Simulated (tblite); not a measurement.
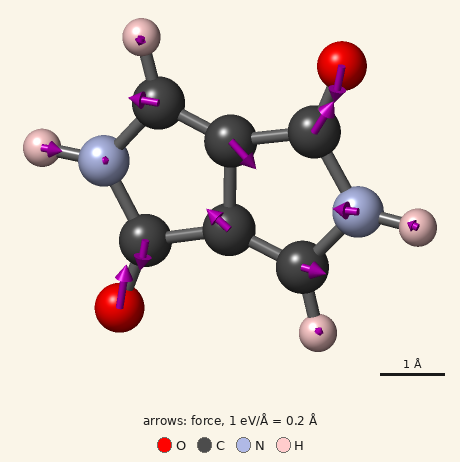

Starting geometry of C$_{6}$H$_{4}$N$_{2}$O$_{2}$ with the computed forces as purple arrows. A ball-and-stick model, seen at a tilt.

These are results of tblite, GFN2-xTB geometry optimisation, gas phase, not measurements. 

Q: Is this structure relaxed? If not, where do the atoms go?

A: It isn't relaxed: the largest force vector, on an O atom, is 3.73 eV/Å. The final displacements follow the starting forces only in part (cosine between the two patterns 0.51). After 19 geometry steps the energy has fallen by 0.698 eV. The atom that moves furthest after the best rigid fit is an O atom (0.15 Å). By element the largest moves are O 0.15 Å, H 0.12 Å, N 0.08 Å, C 0.04 Å. Among the contacts that change: C–N 1.432 → 1.365 Å, C–O 1.261 → 1.207 Å, H–N 1.054 → 1.008 Å, C–C 1.319 → 1.359 Å. Among the angles between lasting bonds that change: C–C–O 125.4° → 133.0°, O–C–C 125.7° → 133.1°, C–N–C 106.3° → 112.6°.
